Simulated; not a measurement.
# Atomic motion in the optical modes of CsSnBr₃

CsSnBr₃ (space group Pm3̄m, No. 221); a = 5.665 Å. Drawn are three of the zone-centre modes. The arrows give direction and relative size of each atom's displacement. Modes computed with LDA by linear response (a plane-wave cutoff of 420 eV and 6 × 6 × 6 k-points), at the computed lattice constants.

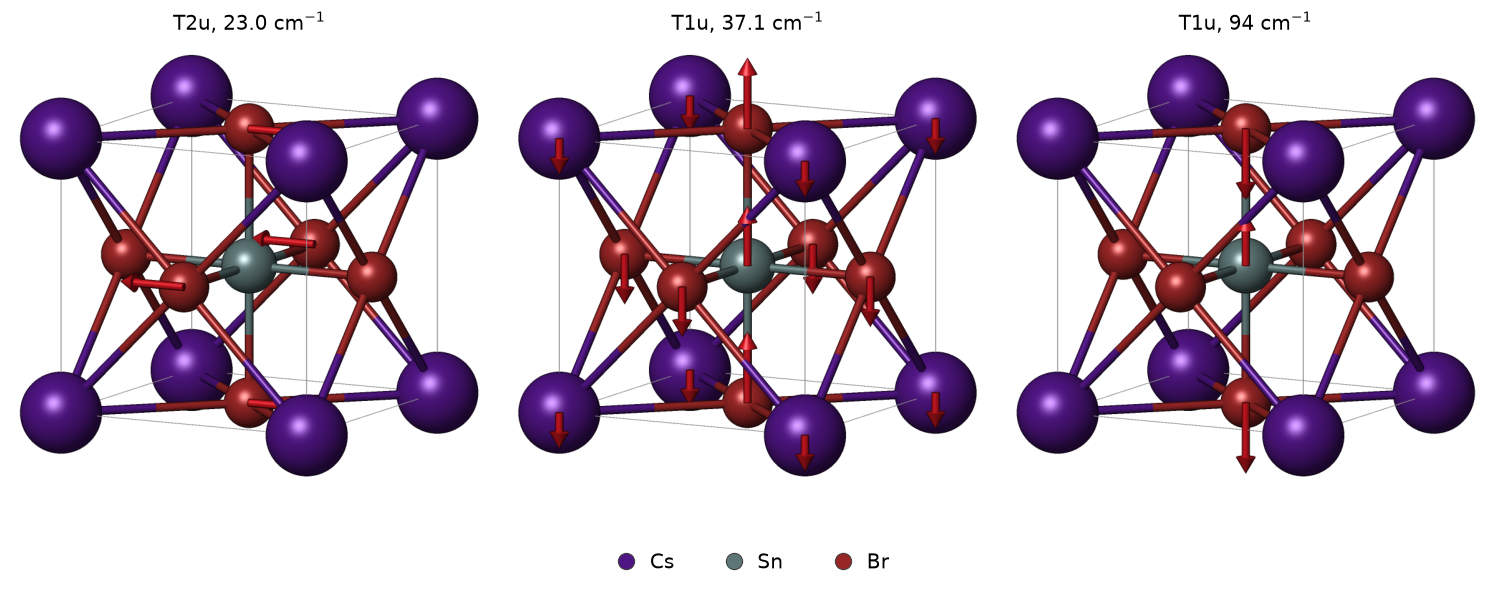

The T2u mode at 23.0 cm⁻¹ is threefold, so the motion can also point elsewhere; in it only Br atoms move. The T1u mode at 37.1 cm⁻¹ is threefold, so the motion can also point elsewhere; in it Br has 57 % of the kinetic energy. The T1u mode at 94 cm⁻¹ is threefold, so the motion can also point elsewhere; in it only Sn and Br atoms move.

Away from the zone centre this structure has imaginary frequencies with LDA, so it isn't stable at this level.

Cost of the run (DFPT phonons, LDA, CsSnBr3, 5 atoms, k-mesh 6×6×6, cutoff 420 eV): 25 s of wall time on 4 threads of Intel Xeon Platinum 8488C (Sapphire Rapids), shared host.
